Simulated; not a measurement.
# H: from a guess to a relaxed structure, part 2 of 2

Aim: relax a trial structure of H and see where it ends.

DFT PBE, scalar-relativistic, plane waves, PAW. The steps go on from the part before.

## (4) Coarse relaxation, continued

The end of the coarse run is the new start.

The input, input.yaml:

```yaml
crystal:
  lattice:
    - [1.4739548941, 0.0, 0.0]
    - [0.0, 2.2446532614, 0.0]
    - [0.0, 0.0, 24.9633604]
  atoms:
    - { symbol: H, position: [0.5, 0.0, 0.3004394931] }
    - { symbol: H, position: [0.0, 0.5, 0.3004411479] }
  periodic: [true, true, false]
basis:
  ecutwfc: 420
kpoints:
  mp_grid: { grid: [12, 8, 1] }
hamiltonian:
  xc: pbe
scf:
  occupations: { method: gaussian, width: 0.1 }
  lower_state_search: "off"
output:
  forces: true
  stress: true
  eigenvalues: true
relax:
  adjacent_minimum: "off"
  f_tol: 0.04
  max_steps: 70
  cell: { stress_2d_tol: 0.16 }
```

Started as:

```sh
$ dft run input.yaml --threads 1 --pin off --max-ram 2048MiB --backend cpu --events-out ev --progress --plain --runs-dir out
```

The log of the run (excerpt; [...] marks lines left out):

```text
Warning: the atoms were moved onto the symmetric positions of the space group found under crystal.symmetry.tolerance 1.0e-5 (fractional; no operation is sought that the atoms, as they stand in a round, miss by more than twice it, and no atom is moved by as much as it), and the run uses [...]
Warning: RAYON_NUM_THREADS=1 ignored (pool sized by the plan → 1); use --threads N
[...]
Pseudopotentials: kind: paw
Pseudopotential: H, paw, valence charge 1, recommended cutoff 420 eV (normal), H.paw
Functional definition: PBE
[...]
Crystal: 2 atoms, lattice volume = 82.592 Å³
[...]
  ° read free of the cell's end (the report's vacuum.weakly_bound_levels)
--- Relaxed structure (2 steps of the walk, 2 accepted, 1 SCFs on fresh bases) ---
  F+E_penalty+E_count = -29.93309021 eV   max|allowed force component| = 4.930e-32 eV/Å   (the final SCF, on the basis selected at the relaxed cell)
  cell:  # Å, volume = 82.3831 Å³
    - [1.4671662286831921, 1.3036945203794178e-34, 0.0]
    - [1.9853675093808075e-34, 2.249343644652933, 0.0]
    - [0.0, 0.0, 24.9633604]
  atoms:
    - { symbol: H, position: [0.5, 5.345529420184391e-51, 0.3004403205] }
    - { symbol: H, position: [1.0691058840368783e-50, 0.5000000000000001, 0.30044032049999997] }
```

Wall time 4.8 s (1 thread of Arm Neoverse V1, shared host); peak memory 0.28 GiB.

Relaxation path:

```tsv
step	energy from step 1 (eV/cell)	largest force component (eV/Å)	area (Å²)
1	0.0000	0.0000	3.309
2	-0.0003	0.0000	3.300
3	-0.0002	0.0000	3.300
```

Step 1 is the start. The plane-wave basis is chosen anew at step 3, where the geometry repeats and the energy can jump.

```tsv
	before	after
a (Å)	1.474	1.467
b (Å)	2.245	2.249
γ (°)	90.0	90.0
area (Å²/atom)	1.65	1.65
thickness between outermost nuclei (Å)	0.00	0.00
shortest distance (Å)	1.343	1.343
layer group	cmmm (No. 47)	cmmm (No. 47)
```

## (5) Relaxation on the finer mesh

The end of the coarse run is the new start.

The input, input.yaml:

```yaml
crystal:
  lattice:
    - [1.4671662287, 0.0, 0.0]
    - [0.0, 2.2493436447, 0.0]
    - [0.0, 0.0, 24.9633604]
  atoms:
    - { symbol: H, position: [0.5, 0.0, 0.3004403205] }
    - { symbol: H, position: [0.0, 0.5, 0.3004403205] }
  periodic: [true, true, false]
basis:
  ecutwfc: 420
kpoints:
  mp_grid: { grid: [36, 24, 1] }
hamiltonian:
  xc: pbe
scf:
  occupations: { method: gaussian, width: 0.1 }
output:
  forces: true
  stress: true
  eigenvalues: true
  write_density: true
  write_potential: true
  elf: true
  volumetric_format: npy
relax:
  adjacent_minimum: "off"
  f_tol: 0.01
  max_steps: 80
  cell: { stress_2d_tol: 0.02 }
```

Started as:

```sh
$ dft run input.yaml --threads 1 --pin off --max-ram 2048MiB --backend cpu --events-out ev --progress --plain --runs-dir out
```

The log of the run (excerpt; [...] marks lines left out):

```text
Warning: RAYON_NUM_THREADS=1 ignored (pool sized by the plan → 1); use --threads N
[...]
[... 3 set-up lines as earlier in the session ...]
[...]
Crystal: 2 atoms, lattice volume = 82.383 Å³
Basis set: ecut = 420 eV, 1673 PW (Γ), exchange–correlation on 20×32×360 points (8 copies of the dense FFT grid, shifted against one another)
[...]
--- Relaxed structure (7 steps of the walk, 6 accepted, 1 SCFs on fresh bases) ---
  F+E_penalty+E_count = -29.90131081 eV   max|allowed force component| = 2.311e-33 eV/Å   (the final SCF, on the basis selected at the relaxed cell)
  cell:  # Å, volume = 82.8313 Å³
    - [1.4956914325985176, -5.845164151524993e-34, 0.0]
    - [-8.961345060478088e-34, 2.218449772606587, 0.0]
    - [0.0, 0.0, 24.9633604]
  atoms:
    - { symbol: H, position: [0.5, 0.0, 0.3004403205] }
    - { symbol: H, position: [0.0, 0.5, 0.3004403205] }
```

It took 77 s on 1 thread of Arm Neoverse V1, shared host; peak memory 0.44 GiB.

Relaxation path:

```tsv
step	energy from step 1 (eV/cell)	largest force component (eV/Å)	area (Å²)
1	0.0000	0.0000	3.300
2	-0.0002	0.0000	3.311
3	-0.0003	0.0000	3.316
4	-0.0011	0.0000	3.324
5	-0.0010	0.0000	3.317
6	-0.0011	0.0000	3.319
7	-0.0012	0.0000	3.318
8	-0.0014	0.0000	3.318
```

Step 1 is the start. The plane-wave basis is chosen anew at step 8, where the geometry repeats and the energy can jump. Not accepted: step 5.

```tsv
	before	after
a (Å)	1.467	1.496
b (Å)	2.249	2.218
γ (°)	90.0	90.0
area (Å²/atom)	1.65	1.66
thickness between outermost nuclei (Å)	0.00	0.00
shortest distance (Å)	1.343	1.338
layer group	cmmm (No. 47)	cmmm (No. 47)
```

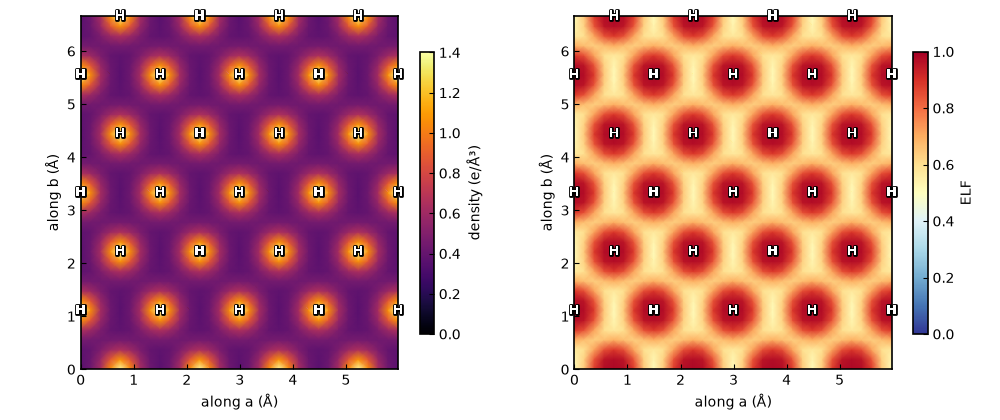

Density (left) and ELF (right) in a lattice plane of the grid's cell (edges 1.50 and 2.22 Å, at 0.300 of the third edge), which holds H. Only atoms in the plane are labelled. Both are smooth fields of the valence electrons: close to the nuclei they are not physical.

Maxima of ELF outside the ion cores: 0.98 at H.

## (6) Summary of results

This closing draws on all 2 parts. Changes of volume or cell count from the first structure of part 1.

| quantity | value |
| --- | --- |
| symmetry at the end (tolerance 0.05 Å) | layer group cmmm (No. 47) |
| relaxed cell | a = 1.496 Å, b = 2.218 Å, γ = 90.0° |
| area | 1.66 Å²/atom |
| thickness between outermost nuclei | 0.00 Å |
| energy over the standard state (uncorrected; H, N, O, F and Cl as molecules) | +0.92 eV/atom |
| gap on the mesh | none (metal) |

What this shows: The symmetry goes from layer group pmmn (No. 46) to layer group cmmm (No. 47), and the area per atom shrinks by 49.1 % from the first guess. It lies above the element's standard state, so it is metastable at best. No finished test with a distortion of lower symmetry is shown, so the end may be a saddle point.
